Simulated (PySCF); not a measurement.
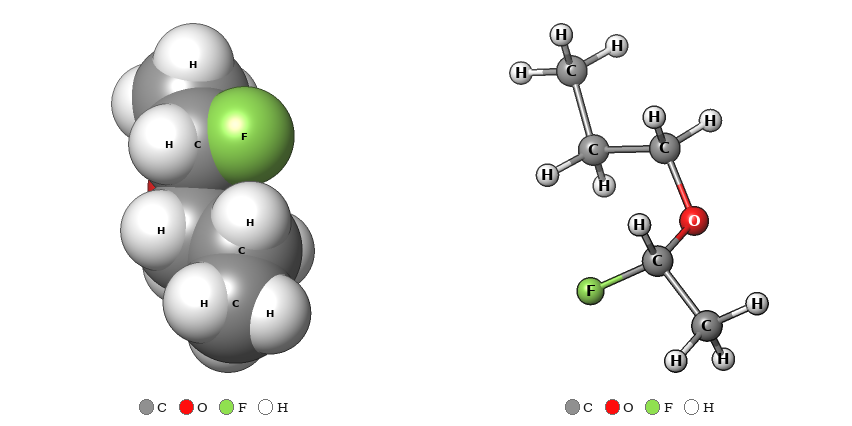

The same structure drawn twice, from different directions.

Geometry: an end point of a reaction path computed with GFN2-xTB.

Count the atoms of each element.

Answer. C5H11FO, 18 atoms: 5 carbon, 11 hydrogen, 1 fluorine and 1 oxygen.

Name some functional groups or characteristic bonds that it holds.

Answer. Among them: ether, C–F bond.

Cost: the PBE0/pcSseg-1 NMR shielding run behind this (18 atoms in its input) took 17 s of wall time on one thread of Arm Neoverse V2, with a peak memory of 0.86 GiB. The host was shared with other jobs.
